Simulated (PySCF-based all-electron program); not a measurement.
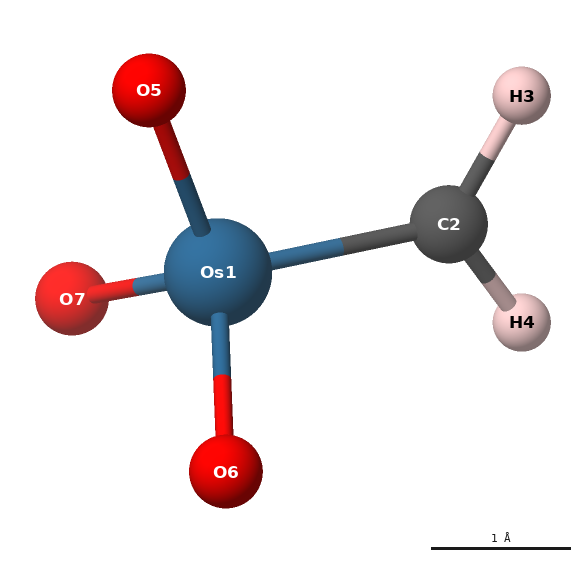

Source: calculation with PySCF-based all-electron program.

Numbered structure. The species is neutral and a spin singlet. Geometry: a fixed input geometry, not necessarily a minimum.

Estimate the angles C2–Os1–O5, C2–Os1–O6, O5–Os1–O6, O6–Os1–O7, Os1–C2–H3, Os1–C2–H4, H3–C2–H4.

```json
{"angle": "C2–Os1–O5", "degrees": "108.5"}
{"angle": "C2–Os1–O6", "degrees": "108.5"}
{"angle": "O5–Os1–O6", "degrees": "110.4"}
{"angle": "O6–Os1–O7", "degrees": "110.4"}
{"angle": "Os1–C2–H3", "degrees": "121.5"}
{"angle": "Os1–C2–H4", "degrees": "121.5"}
{"angle": "H3–C2–H4", "degrees": "117.0"}
```
